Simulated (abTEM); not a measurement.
# Diffracted beams against thickness: TiAs along [001]

TiAs (space group P6₃/mmc, No. 194), a = 3.663 Å and c = 6.124 Å. A parallel beam of 200 keV electrons enters along [001]; the intensities behind ever thicker crystals come from a multislice simulation (abTEM) with the atoms at rest. Each diffracted beam stands for itself alone; its equivalents by symmetry are as strong.

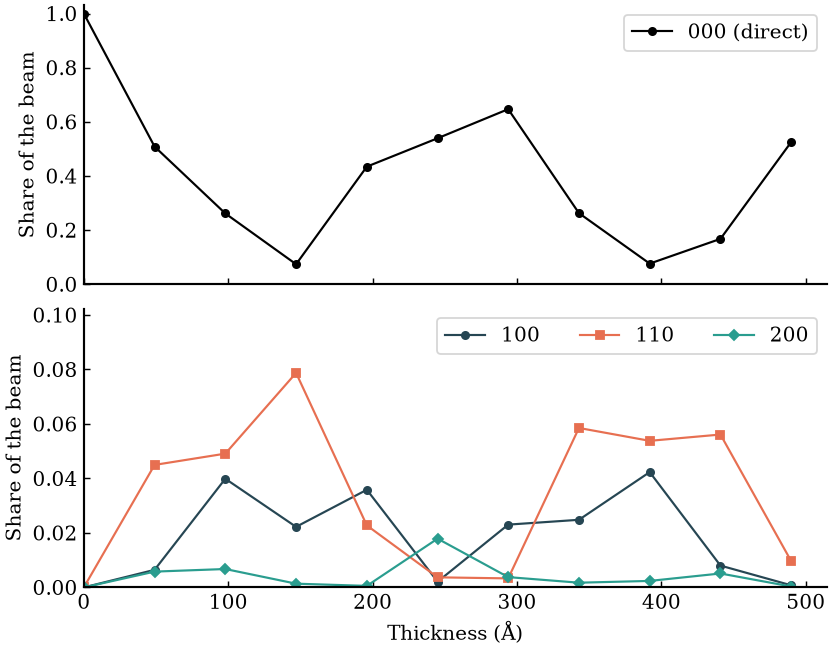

The direct beam falls to 7 % near 147 Å and is back at 65 % near 294 Å. Electrons scatter so strongly that those in the diffracted beams are scattered back again; in thick crystals intensity swings to and fro between the beams. The strongest diffracted beam, 110, reaches 7.9 % at 147 Å. The potential includes the change by bonding. With free atoms instead, the largest difference among the thicknesses shown is on 000 at 490 Å: 50.2 instead of 52.5 %. The points lie 49 Å apart, so quicker swings would not show.

Run time: 5.9 s on 1 thread of Arm Neoverse V2, shared host (abTEM, diffraction pattern, TiAs).
